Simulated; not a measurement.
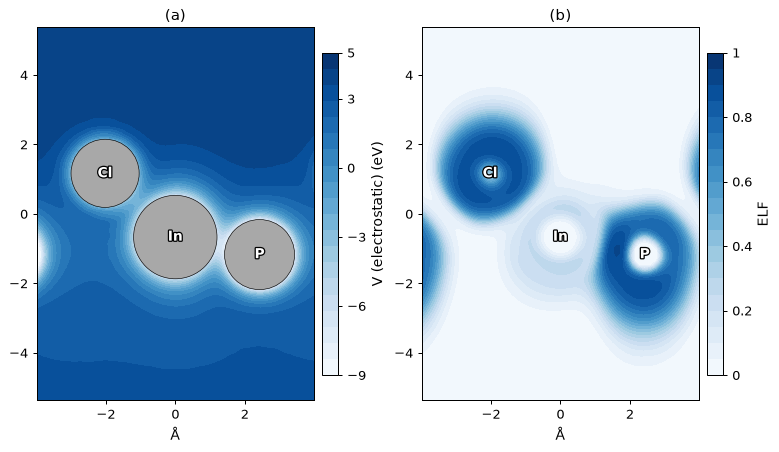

InPCl (slab). (a) electrostatic potential energy of an electron; (b) ELF on the (110) plane of the calculation cell, a cut from vacuum to vacuum. Grey discs cover the atomic cores in the potential map.

Not relaxed (largest force 0.8 eV/Å); PAW files of the earlier set (soft_1); spin-polarised.

These are results of an electronic-structure code, DFT PBE+D3(BJ), scalar-relativistic, plane waves, PAW, not measurements.

```xyz
3
Lattice="4.2028 0.0000 0.0000 -2.1014 3.6397 0.0000 0.0000 0.0000 16.0042" Properties=species:S:1:pos:R:3 pbc="T T T"
In    0.0000    2.4265    4.5042
P     2.1014    1.2132    3.9999
Cl   -1.8679    3.2353    6.3399
```

Question: Interpret the plot.

Answer: The section cuts through In, P and Cl sites.
In–P (2.48 Å): the ELF peaks at about 0.90 in the valence shell of P, 0.8 Å from its nucleus, and is about 0.55 at the midpoint.
In–Cl (2.74 Å): the ELF peaks at about 0.85 in the valence shell of Cl, 0.8 Å from its nucleus, and drops to about 0.15 between the two atoms: no localised pair shows between them.
The ELF also peaks beside P and Cl, away from the bonds: non-bonding electrons, paired or unpaired.

Timing: a run of the PBE+D3(BJ) relaxation behind this (3 atoms in its input) took 1.9 min (wall time) on one thread of Intel Xeon 6975P-C (Granite Rapids), with a peak memory of 0.7 GiB. The command was `dft run input.yaml --threads 1 --pin off --max-ram 3072MiB --backend cpu --events-out ev --progress --plain --runs-dir out`. The host was shared, and the program was a development build.
